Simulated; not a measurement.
# Calculations on C$_{4}$H$_{9}$NTe

### Relaxation

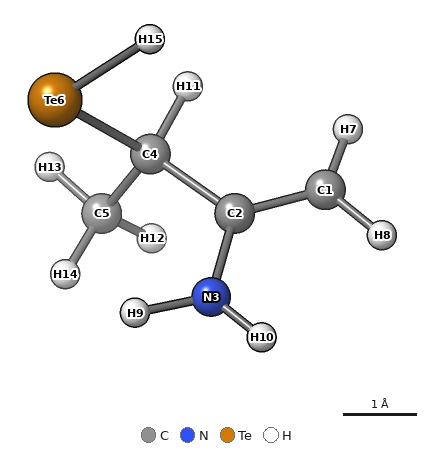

Starting structure of C4H9NTe. Style: ball-and-stick. Shown at a tilt.

The run was meant to prepare an end point of a later path (torsion) calculation, from a guessed geometry; whether the relaxed structure still is that end point isn't judged here.

These are results of RKS PBE/def2-SVP, not measurements.

Input file:
```yaml
crystal:
  periodic: [false, false, false]
  atoms:
    - { symbol: C, position_ang: [-1.8606, -0.3981, -0.1184] }
    - { symbol: C, position_ang: [-0.6916, 0.1779, -0.2212] }
    - { symbol: "N", position_ang: [-0.4876, 1.2645, -1.144] }
    - { symbol: C, position_ang: [0.5235, -0.3539, 0.6081] }
    - { symbol: C, position_ang: [1.5111, -1.025, -0.2898] }
    - { symbol: Te, position_ang: [1.3323, 1.2205, 1.7899] }
    - { symbol: H, position_ang: [-2.0869, -1.176, 0.5444] }
    - { symbol: H, position_ang: [-2.6865, 0.0464, -0.7368] }
    - { symbol: H, position_ang: [0.4978, 1.7056, -1.1802] }
    - { symbol: H, position_ang: [-1.2242, 1.6513, -1.6952] }
    - { symbol: H, position_ang: [0.0714, -1.1277, 1.3535] }
    - { symbol: H, position_ang: [1.0745, -1.8271, -0.8557] }
    - { symbol: H, position_ang: [2.2616, -1.4251, 0.3465] }
    - { symbol: H, position_ang: [1.9391, -0.2614, -0.9407] }
    - { symbol: H, position_ang: [-0.1957, 1.4775, 2.5689] }
basis:
  gaussian: { orbitals: def2-SVP }
hamiltonian:
  xc: pbe
relax:
  f_tol: 0.015
  max_steps: 40
```

Launched with:
```bash
dft run input.yaml --threads 2 --pin off --max-ram 3072MiB --backend cpu --events-out ev --progress --plain --runs-dir out
```

Question: Where does the relaxation end?

Answer: The atom that moves furthest after the best rigid fit is H9 (0.33 Å). Largest moves by element: H 0.33 Å, N 0.21 Å, C 0.12 Å, Te 0.04 Å. Near-neighbour distances that change, for instance: C4–Te6 2.128 → 2.250 Å, C4–H11 1.166 → 1.105 Å, C2–C4 1.564 → 1.507 Å, C1–C2 1.307 → 1.361 Å. Among the angles between lasting bonds that change: H9–N3–H10 119.8° → 111.7°, C2–N3–H10 122.8° → 114.9°, C5–C4–Te6 114.5° → 107.1°. The energy falls by 0.810 eV in 8 accepted moves (9 points after the start). The largest force component goes from 3.4 to 0.0084 eV/Å. The line search rejected the trial step at point 4 of the run, counted from 0.

History of the run:

```
step  E − E(0), eV  largest force component, eV/Å      note
   0        0.0000                         3.4156          
   1       -0.6208                         1.5028          
   2       -0.7461                         0.6019          
   3       -0.7788                         0.7064          
   4       -0.7487                         1.2416  rejected
   5       -0.8069                         0.0948          
   6       -0.8092                         0.0668          
   7       -0.8102                         0.0255          
   8       -0.8104                         0.0181          
   9       -0.8104                         0.0084
```

Final geometry:

```xyz
15

C    -1.9691   -0.3401   -0.1186
C    -0.7127    0.1607   -0.2688
N    -0.3534    1.1143   -1.2185
C     0.4302   -0.3940    0.5414
C     1.5596   -1.0070   -0.2895
Te    1.3493    1.2091    1.8245
H    -2.1647   -1.1592    0.5863
H    -2.8134    0.0316   -0.7200
H     0.3667    1.7678   -0.8855
H    -1.1378    1.6060   -1.6522
H     0.0406   -1.1260    1.2714
H     1.1539   -1.8486   -0.8895
H     2.3715   -1.4050    0.3519
H     1.9946   -0.2776   -1.0008
H    -0.1370    1.6175    2.4973
```

After the run, drawn alike:

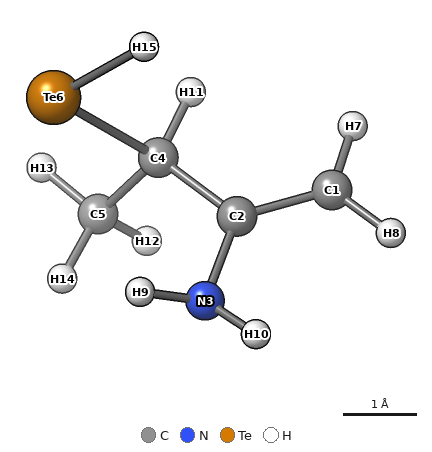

### Relaxation

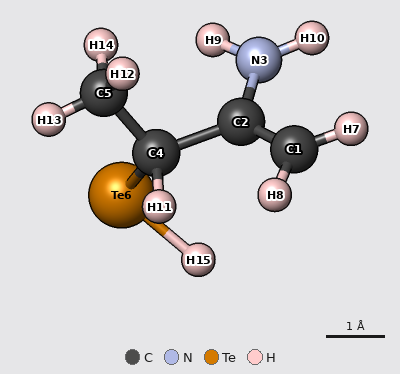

C₄H₉NTe, before the relaxation. The picture is a ball-and-stick view, seen at a tilt.

The run was meant to prepare an end point of a later path (torsion) calculation, from a guessed geometry; whether the relaxed structure still is that end point isn't judged here.

Level of theory: RKS PBE/def2-SVP.

Input file:
```yaml
crystal:
  periodic: [false, false, false]
  atoms:
    - { symbol: C, position_ang: [-1.8606, -0.3981, -0.1184] }
    - { symbol: C, position_ang: [-0.6916, 0.1779, -0.2212] }
    - { symbol: "N", position_ang: [0.41674, -0.26207, 0.5862] }
    - { symbol: C, position_ang: [-0.49906, 1.40329, -1.17429] }
    - { symbol: C, position_ang: [-0.30972, 2.6543, -0.37988] }
    - { symbol: Te, position_ang: [1.06017, 0.99568, -2.56433] }
    - { symbol: H, position_ang: [-2.0869, -1.176, 0.5444] }
    - { symbol: H, position_ang: [-2.6865, 0.0464, -0.7368] }
    - { symbol: H, position_ang: [1.36002, 0.24715, 0.45279] }
    - { symbol: H, position_ang: [0.3576, -1.04096, 1.20737] }
    - { symbol: H, position_ang: [-1.48464, 1.4687, -1.79326] }
    - { symbol: H, position_ang: [-1.12389, 2.84011, 0.29601] }
    - { symbol: H, position_ang: [-0.2647, 3.44637, -1.08614] }
    - { symbol: H, position_ang: [0.64009, 2.56959, 0.14985] }
    - { symbol: H, position_ang: [0.23734, -0.41964, -3.1366] }
basis:
  gaussian: { orbitals: def2-SVP }
hamiltonian:
  xc: pbe
relax:
  f_tol: 0.015
  max_steps: 40
```

Launched with:
```bash
dft run input.yaml --threads 2 --pin off --max-ram 3072MiB --backend cpu --events-out ev --progress --plain --runs-dir out
```

**Predict the outcome.**

The energy falls by 78.2 kJ/mol in 8 geometry steps. The largest force component goes from 3.8 to 0.011 eV/Å. The atom that moves furthest after the best rigid fit is H9 (0.34 Å). By element the largest moves are H 0.34 Å, N 0.22 Å, C 0.11 Å, Te 0.04 Å. Near-neighbour distances that change, for instance: C4–Te6 2.128 → 2.249 Å, C4–H11 1.166 → 1.105 Å, C2–C4 1.564 → 1.507 Å, C1–H7 1.047 → 1.101 Å. Bond angles that change, for instance: H9–N3–H10 119.8° → 111.7°, C2–N3–H10 122.8° → 114.9°, C5–C4–Te6 114.5° → 107.1°. Cost: 30 s on 2 threads of Arm Neoverse V2 (shared host), peak memory 0.2 GiB.

The structure at the end:

```xyz
15

C    -1.9177   -0.4733   -0.1250
C    -0.7360    0.1993   -0.1800
N     0.3558   -0.0570    0.6460
C    -0.5765    1.3833   -1.0984
C    -0.2447    2.6982   -0.3893
Te    1.0567    1.0117   -2.5991
H    -2.0651   -1.3227    0.5601
H    -2.7710   -0.1578   -0.7398
H     1.2611    0.0763    0.1777
H     0.3167   -0.9478    1.1462
H    -1.4848    1.4909   -1.7180
H    -1.0665    2.9504    0.3134
H    -0.1403    3.5367   -1.1070
H     0.6858    2.6244    0.2071
H     0.3908   -0.4598   -3.0682
```

The end point in the same view:

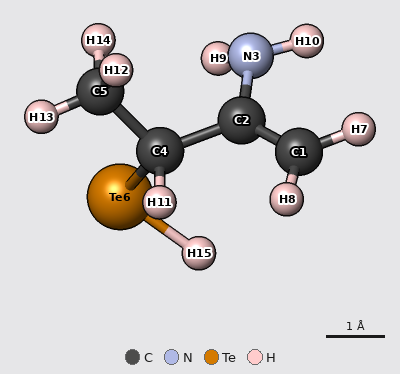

### Path

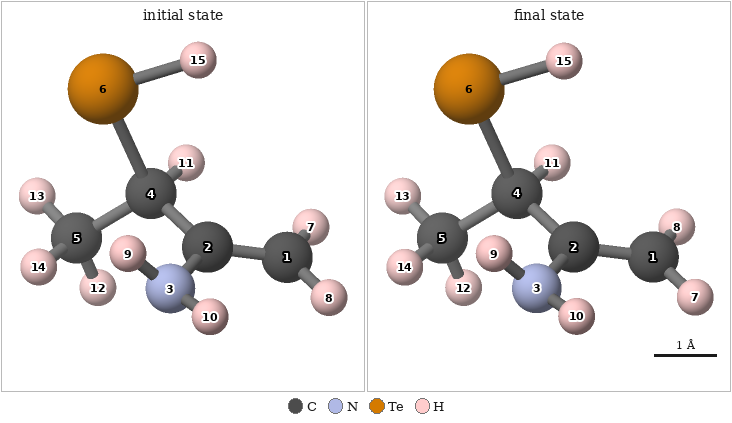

The two relaxed end points of a path for C₄H₉NTe. A ball-and-stick model, seen at a tilt.

These are results of an electronic-structure code, RKS PBE/def2-SVP, not measurements.

Settings: 7 movable images; climbing image; force threshold 0.05 eV/Å; iteration limit 59.

Start:
```xyz
15

C    -1.9693   -0.3393   -0.1186
C    -0.7127    0.1611   -0.2686
N    -0.3531    1.1150   -1.2181
C     0.4301   -0.3944    0.5412
C     1.5592   -1.0075   -0.2900
Te    1.3500    1.2078    1.8249
H    -2.1651   -1.1585    0.5860
H    -2.8134    0.0331   -0.7198
H     0.3673    1.7680   -0.8848
H    -1.1373    1.6071   -1.6515
H     0.0402   -1.1265    1.2710
H     1.1531   -1.8487   -0.8903
H     2.3709   -1.4061    0.3511
H     1.9944   -0.2781   -1.0011
H    -0.1362    1.6166    2.4979
```

End:
```xyz
15

C    -1.9692   -0.3406   -0.1172
C    -0.7128    0.1605   -0.2666
N    -0.3531    1.1168   -1.2132
C     0.4300   -0.3979    0.5414
C     1.5594   -1.0083   -0.2914
Te    1.3488    1.2000    1.8299
H    -2.8129    0.0328   -0.7184
H    -2.1649   -1.1620    0.5846
H     0.3704    1.7670   -0.8810
H    -1.1373    1.6121   -1.6435
H     0.0396   -1.1316    1.2692
H     1.1549   -1.8498   -0.8923
H     2.3726   -1.4061    0.3485
H     1.9929   -0.2769   -1.0015
H    -0.1403    1.6334    2.4809
```

### What barrier does the band find between them, and by what path?

The barrier is about 2.23 eV in both directions, with image 4 at the top; the ends have the same energy. The motion is a rotation about the C1–C2 bond by about 180°. No bond forms or breaks between the ends. Bond angles that change up to the highest image, for instance: H9–N3–H10 111.7° → 123.2°, H7–C1–H8 117.8° → 106.2°. The band converged in 16 iterations, with a climbing image at the top. At the top, the vibrational analysis gives one imaginary mode (1113i cm⁻¹), as a transition state must have.

Energies of the converged images:

```json
{"image": "0", "path (Å)": "0.00", "E (eV)": "0.000"}
{"image": "1", "path (Å)": "0.94", "E (eV)": "0.041"}
{"image": "2", "path (Å)": "1.87", "E (eV)": "0.177"}
{"image": "3", "path (Å)": "2.81", "E (eV)": "1.010"}
{"image": "4", "path (Å)": "3.75", "E (eV)": "2.225"}
{"image": "5", "path (Å)": "4.83", "E (eV)": "0.822"}
{"image": "6", "path (Å)": "5.92", "E (eV)": "0.191"}
{"image": "7", "path (Å)": "7.00", "E (eV)": "0.054"}
{"image": "8", "path (Å)": "8.08", "E (eV)": "0.000"}
```

The geometry at the top of the path:

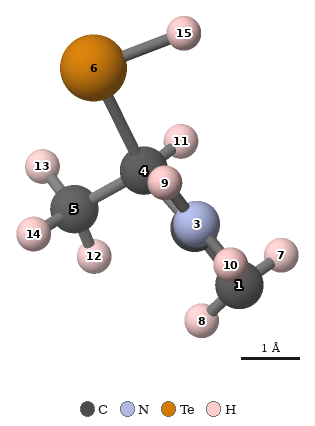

The run took 5.5 min on 2 threads of Arm Neoverse V2, with other jobs on the host, peak memory 0.21 GiB.
